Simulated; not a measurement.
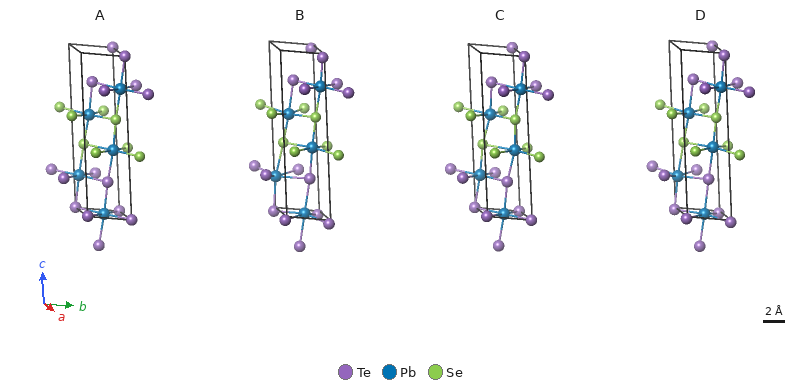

4 geometries from one relaxation of a crystal of Te₃Pb₅Se₂ (a generated structure, set up in P1) (coarse preliminary run), in shuffled order. Style: ball-and-stick. Shown: the cell of the calculation, slightly off an axis.

All numbers below come from DFT PBE, scalar-relativistic, plane waves, PAW. (plane-wave cutoff 420 eV; k-point mesh 4 × 4 × 4; occupations gaussian; smearing width 0.1 eV; no spin polarisation; cell and atoms relaxed; force threshold 0.025 eV/Å; at most 60 steps)

Put them in the order of the run, from the start to the converged end.

B, D, A, C. They are steps 0, 1, 3, 9, at +96.7 meV per atom, +22.8 meV per atom, +4.5 meV per atom relative to the last. A Pb atom moves most relative to the cell: 0.50 Å roughly along [3 3 1]. By element the largest moves are Pb 0.50 Å, Te 0.43 Å, Se 0.14 Å. The volume changes by +2.3 %, with a 4.443 → 4.557 Å (+2.6 %), b 4.578 → 4.636 Å (+1.3 %), c 16.604 → 16.337 Å (−1.6 %), α 97.8° → 98.2°, β 98.7° → 98.0°, γ 91.1° → 90.0°. Among the contacts that change: Pb–Te 2.724 → 3.333 Å, Pb–Te 3.697 → 3.171 Å, Pb–Te 3.608 → 3.172 Å, Pb–Se 3.504 → 3.124 Å. Among the angles between lasting bonds that change: Te–Pb–Te 106.3° → 87.9°, Pb–Te–Pb 102.3° → 84.9°, Pb–Te–Pb 102.2° → 86.3°. Within 0.06 Å the space group is P1 at the start and Imm2 at the end; at a tighter tolerance small leftover displacements or strains of the cell lower it. After 7 accepted moves (9 points after the start) the energy has fallen by 96.7 meV per atom. The largest force component goes from 1.8 to 0.0052 eV/Å. The pressure goes from 2.16 to −0.01 GPa. The line search rejected the trial step at point 5 of the run. At 1 point the geometry stayed and the basis and grid were re-selected for the new cell (energy shift of 0.1 meV per atom at most each time).

Run time: the PBE cell relaxation behind this (10 atoms in its input) took 5.9 min on 4 threads of Arm Neoverse V1, with a peak memory of 1.3 GiB. Command: `dft run input.yaml --threads 4 --pin off --max-ram 8192MiB --backend cpu --events-out ev --progress --plain --runs-dir out`. The host was shared, and the program was a development build.
